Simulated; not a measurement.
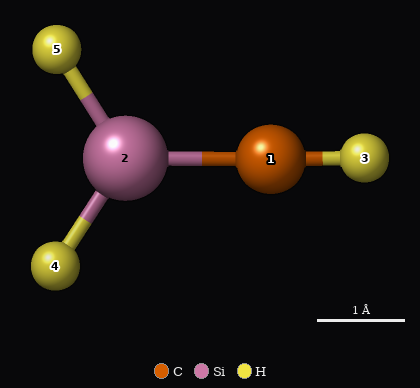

The input geometry (ball-and-stick view, seen on its broad side; atoms are numbered from 1 in the order of the input).

# Single-point calculation of CH$_{3}$Si

CH$_{3}$Si, multiplicity 2, computed with SVWN5/def2-TZVP, UKS.

The geometry was optimised with PBE0/def2-SVP.

**Input**
```yaml
crystal:
  periodic: [false, false, false]
  atoms:
    - {symbol: C, position_ang: [-0.397035, 0.218639, 0.717242]}
    - {symbol: Si, position_ang: [0.617354, -1.119309, 0.719511]}
    - {symbol: H, position_ang: [-1.060268, 1.074947, 0.736515]}
    - {symbol: H, position_ang: [1.598548, -1.381216, -0.365533]}
    - {symbol: H, position_ang: [0.604901, -2.133761, 1.805965]}
basis:
  gaussian:
    orbitals: def2-TZVP
magnetization:
  spin_polarized: true
  initial_magnetization: 1
hamiltonian:
  xc: {name: SVWN5}
```

Hardware: 1 thread of Intel Xeon @ 2.50GHz (Skylake/Cascade Lake), 32 GiB of memory available, shared host.

Command:
```bash
dft run input.yaml --threads 1 --pin off --max-ram 3480MiB --events-out events.jsonl --progress --plain --runs-dir runs
```

**What the program printed**
```
Functional definition: SVWN5
  name "SVWN5"
  exchange = slater_x
  correlation = vwn5_c
564 factors; their error is unknown
mean field evaluation 1: about -8908.2532 eV, gradient 4.3e1 eV
mean field evaluation 2: about -8853.5303 eV, gradient 7.6e1 eV
mean field evaluation 4: about -8917.8337 eV, gradient 5.5e0 eV
mean field evaluation 8: about -8918.0688 eV, gradient 1.1e-1 eV
mean field evaluation 16: about -8918.0574 eV, gradient 4.7e-4 eV
mean field -8918.05744224 eV, -327.7325661259 hartree, gradient 4.8e-5 eV, S^2 0.765272; 1 other end points of the search recorded, 0 dependent functions left out
reference -8918.05747261 eV, -327.7325672419 hartree; 12, 11 occupied and 74, 75 virtual orbitals, 564 factors
Total energy: -8918.05747261 eV, -327.7325672419 hartree
```

**Summary**

| quantity | value |
| --- | --- |
| outcome | converged |
| total energy | −327.732567 hartree |
| basis functions | 86 |
| ⟨S²⟩ | 0.765 |
| SCF solution under orbital rotations | stable |
| wall time | 1.1 s |
| peak memory | 0.13 GiB |
